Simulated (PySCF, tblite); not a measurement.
# C₃H₁₁BN₂Si: geometry, infrared bands and NMR shifts

What infrared bands and NMR shifts should C₃H₁₁BN₂Si (`N[SiH2]NBC1CC1`) show?

Programs: tblite 0.8.0 and PySCF 2.14.0, with density-fitted response routines of our own. Each step states its level of theory. These are calculated values for one molecule in the gas phase, unless marked as measured. Atoms are numbered from 0 throughout.

## 1. The starting structure

18 atoms, charge 0, multiplicity 1; geometry from: force field or distance geometry start.

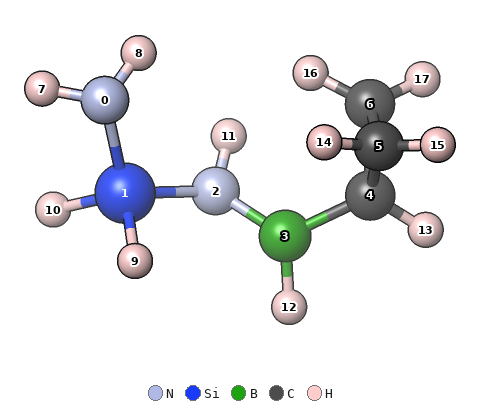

As it starts; nitrogen light blue, silicon blue, boron green, carbon dark grey, hydrogen pink, atoms numbered; sticks join atoms by distance.

## 2. Optimising the geometry with GFN2-xTB

Job settings and geometry (Å):

```
{"job": {"kind": "relax", "xc": "GFN2-xTB", "basis": "xTB"}, "charge": 0, "multiplicity": 1}
N     -2.320400     1.576300    -0.011600
Si    -2.264200    -0.198900    -0.251200
N     -0.852200    -0.742300    -1.172100
B      0.221300    -1.396500    -0.381500
C      1.726700    -0.877300    -0.339300
C      2.069300     0.304200     0.516300
C      1.925400     0.481400    -0.969000
H     -3.323200     1.881200    -0.147500
H     -1.689500     2.066900    -0.662900
H     -2.188500    -0.899100     1.067100
H     -3.535100    -0.568300    -0.912600
H     -0.541900    -0.099300    -1.907500
H      0.106900    -2.576700    -0.188600
H      2.531400    -1.646900    -0.415300
H      1.234900     0.740500     1.124400
H      3.070200     0.367300     0.995500
H      1.019100     1.060300    -1.259900
H      2.801000     0.533500    -1.625600
```

The run is started by

```sh
> OMP_NUM_THREADS=1 python probes_run.py task.json out
```

This one command runs all jobs of the session in turn.

**Question.** This job is followed by: GFN2-xTB harmonic vibrations, gas phase; GIAO PBE0/pcSseg-1 NMR shielding, non-relativistic, gas phase. What will the session give for the following? strongest single infrared mode (GFN2-xTB); zero-point energy (GFN2-xTB); ¹³C shifts against TMS (PBE0/pcSseg-1, means over atoms taken as alike); ¹H shifts against TMS (PBE0/pcSseg-1, means over atoms taken as alike); ¹⁵N shifts against NH3 (PBE0/pcSseg-1); ²⁹Si shifts against TMS (PBE0/pcSseg-1); ¹¹B shifts against BF3·OEt2 (PBE0/pcSseg-1).

As calculated:

| quantity | value |
| --- | --- |
| strongest single infrared mode (GFN2-xTB) | 1391 cm⁻¹, 653 km/mol |
| zero-point energy (GFN2-xTB) | 89.3 kcal/mol |
| ¹³C shifts against TMS (PBE0/pcSseg-1, means over atoms taken as alike) | 9.2, 3.4 ppm |
| ¹H shifts against TMS (PBE0/pcSseg-1, means over atoms taken as alike) | 5.66, 5.27, 2.89, 0.76, 0.45, 0.30, 0.15 ppm |
| ¹⁵N shifts against NH3 (PBE0/pcSseg-1) | 108.8, 12.9 ppm |
| ²⁹Si shifts against TMS (PBE0/pcSseg-1) | -31.2 ppm |
| ¹¹B shifts against BF3·OEt2 (PBE0/pcSseg-1) | 45.7 ppm |

What this shows: Relaxing lowered the energy by 1.240 eV in 129 steps; the close pair that moved most is N2–B3, from 1.485 to 1.396 Å. No mode is imaginary among the 48: a minimum at this level. The strongest single mode, at 1391 cm⁻¹, moves mainly B3 and N2. GFN2-xTB is a fitted tight-binding method: band positions and strengths are rough. Its intensities can rank the bands wrongly. At PBE0/pcSseg-1: The widest tensor belongs to N2: span 165 ppm, with a paramagnetic part of -168 ppm.

Wall time with 18 atoms in the input: PBE0/pcSseg-1 NMR shielding in PySCF, 29 s, on one thread of Arm Neoverse V1. The hosts were shared, so the times are rough.
